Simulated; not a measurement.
# How basis sets differ on C2H4ClSi (SMILES C=C[SiH]Cl)

C2H4ClSi: 8 atoms, total charge 0, spin state doublet. SMILES: `C=C[SiH]Cl`. The coordinates come from a PBE0-D4/def2-TZVP relaxation.

| atom | x (Å) | y (Å) | z (Å) |
| --- | --- | --- | --- |
| C | 0.6470 | 1.0270 | -0.6597 |
| C | 0.6285 | -0.0667 | 0.1054 |
| Si | -0.9036 | -0.6426 | 0.9471 |
| Cl | -1.0316 | -2.6979 | 0.9413 |
| H | -0.2569 | 1.5882 | -0.8806 |
| H | 1.5639 | 1.4049 | -1.1025 |
| H | 1.5613 | -0.5910 | 0.3016 |
| H | -2.1163 | -0.0791 | 0.2915 |

Each level gives the dipole moment (D). The values are calculated.

```
       level          kind  program  value (D)  CPU time
  UHF/STO-3G  Hartree–Fock  unnamed       3.15     1.5 s
   UHF/3-21G  Hartree–Fock  unnamed       3.49     2.8 s
UHF/def2-SVP  Hartree–Fock  unnamed       2.20      11 s
UHF/6-311G**  Hartree–Fock  unnamed       2.66      17 s
```

The values span 2.20 to 3.49 D. Spin contamination of the reference (⟨S²⟩ at least 0.1 too high) touches UHF/STO-3G, UHF/3-21G, UHF/def2-SVP, UHF/6-311G**. Sets without polarisation functions give poor dipoles. Times are those of the runs behind each value, whatever else they computed, on shared processors: orders of magnitude only.

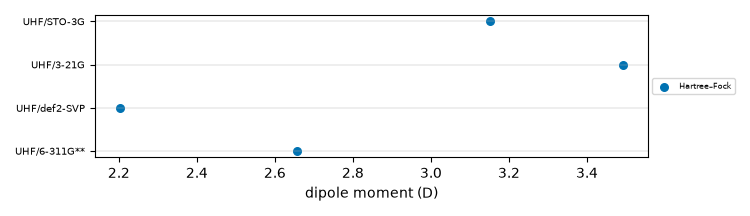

The values of the table, level by level.

Time and hardware: 4 timed runs behind this (inputs of 8 atoms) took 1.5 to 17 s of wall time each, on one thread of Intel Xeon Platinum 8259CL (Skylake/Cascade Lake). Launch command of the longest: `dft run input.yaml --threads 1 --pin off --max-ram 2610MiB --events-out events.jsonl --progress --plain --runs-dir runs`. The hosts were shared with other jobs. The program was a development build.
